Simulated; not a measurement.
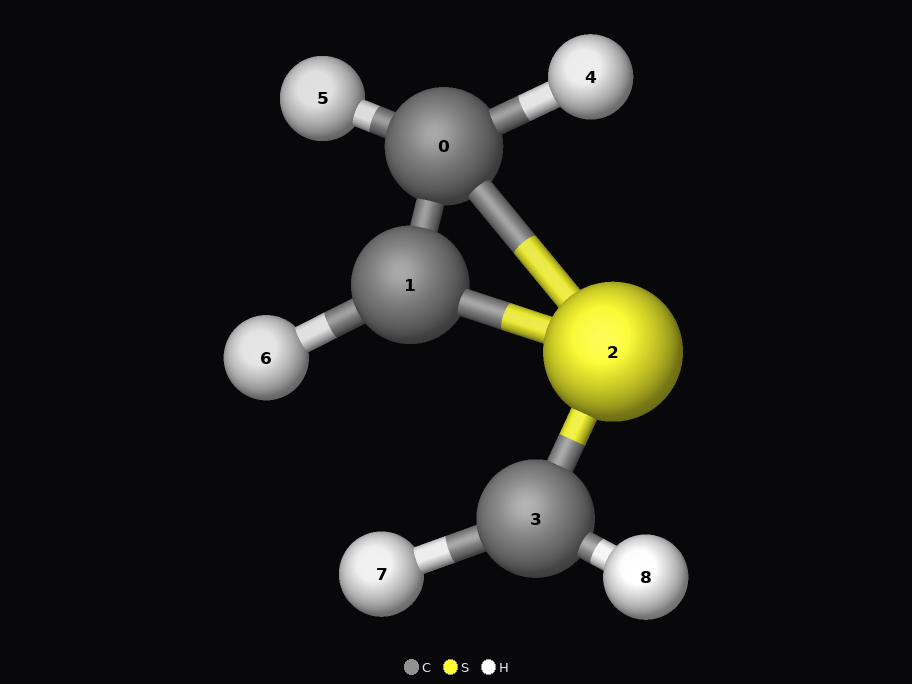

Starting geometry of the run. Atoms are numbered from 0, in the order of the input.

Input file:

```yaml
crystal:
  periodic: [false, false, false]
  atoms:
    - {symbol: C, position_ang: [0.476956, 1.118799, -0.547973]}
    - {symbol: C, position_ang: [-0.201549, 0.450286, -0.221171]}
    - {symbol: S, position_ang: [0.841964, -0.583758, 0.288990]}
    - {symbol: C, position_ang: [-0.205330, -1.269946, 0.622646]}
    - {symbol: H, position_ang: [1.628920, 1.032859, -0.502714]}
    - {symbol: H, position_ang: [-0.121821, 1.781453, -0.875317]}
    - {symbol: H, position_ang: [-1.348172, 0.508204, -0.252262]}
    - {symbol: H, position_ang: [-1.357070, -1.081881, 0.526710]}
    - {symbol: H, position_ang: [0.286101, -1.956016, 0.961090]}
basis:
  gaussian: {orbitals: def2-SVP}
total_charge: 1
hamiltonian: {xc: pbe, dispersion: d4}
relax: {f_tol: 0.03, max_steps: 250}
```

Command:

```sh
dft run in.yaml --threads 2 --pin off --events-out ev --progress --plain --max-ram 4352MiB
```

What the program printed (its end):

```
mean field -14004.02381586 eV, -514.6383829645 hartree, gradient 2.6e-5 eV, S^2 0.000000; 1 other end points of the search recorded, 0 dependent functions left out
the calculation of the forces begins
reference -14004.02384429 eV, -514.6383840092 hartree; 19, 19 occupied and 66, 66 virtual orbitals, 969 factors
Total energy: -14004.17143747 eV, -514.6438079585 hartree
Atom 0 at     0.597897     1.638368    -0.804918 Å, force     0.010505     0.016138     0.005222 eV/Å
Atom 1 at    -0.131995     0.620460    -0.298186 Å, force    -0.001261    -0.018538    -0.010163 eV/Å
Atom 2 at     0.744102    -0.743634     0.373248 Å, force     0.010230     0.012983     0.001962 eV/Å
Atom 3 at    -0.355809    -1.829068     0.891724 Å, force    -0.017561     0.016647     0.022145 eV/Å
Atom 4 at     1.701139     1.644227    -0.805917 Å, force    -0.000813    -0.003910    -0.008032 eV/Å
Atom 5 at     0.085637     2.512748    -1.239501 Å, force    -0.001454    -0.001150     0.005945 eV/Å
Atom 6 at    -1.234366     0.586243    -0.278837 Å, force    -0.007354    -0.004056    -0.003655 eV/Å
Atom 7 at    -1.447623    -1.679122     0.808590 Å, force     0.003759    -0.000751    -0.002770 eV/Å
Atom 8 at     0.041015    -2.750222     1.353796 Å, force     0.003950    -0.017363    -0.010653 eV/Å
Dipole moment:    -0.248019    -0.137898     0.065453 e Å
```

The run behind this (9 atoms in its input) took 13 s of wall time on 2 threads of Intel Xeon Platinum 8375C. The host was shared with other jobs. The program was a development build.
